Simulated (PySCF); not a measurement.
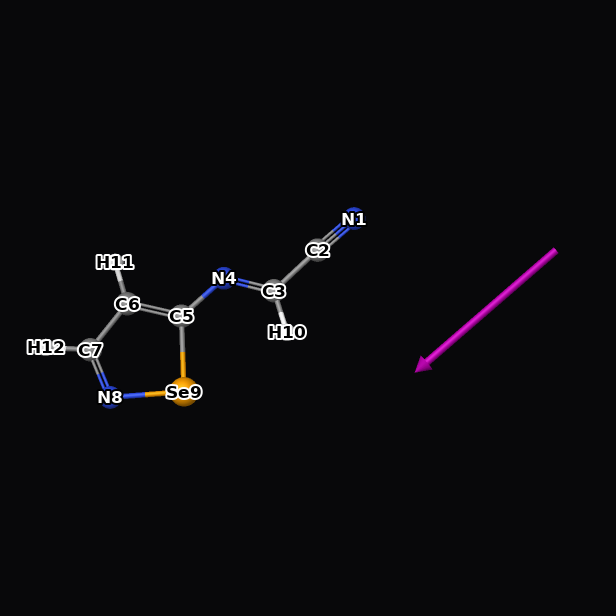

The arrow beside the molecule shows the direction of the dipole moment, from the negative to the positive end (its length means nothing). Computed geometry: PBE0-D3(BJ)/def2-SVP optimisation. No frequency run is at hand to confirm it as a minimum. Method: B3LYP/def2-SVPD in chloroform (IEF-PCM) (PySCF 2.14.0).

Estimate the dipole moment.

Answer. 2.83 D; it points from the side of N1 to the side of H12 (the outermost atoms at the two ends).

Timing: the TDDFT B3LYP/def2-SVPD run behind this (12 atoms in its input) took 83 s of wall time on one thread (processor not recorded).
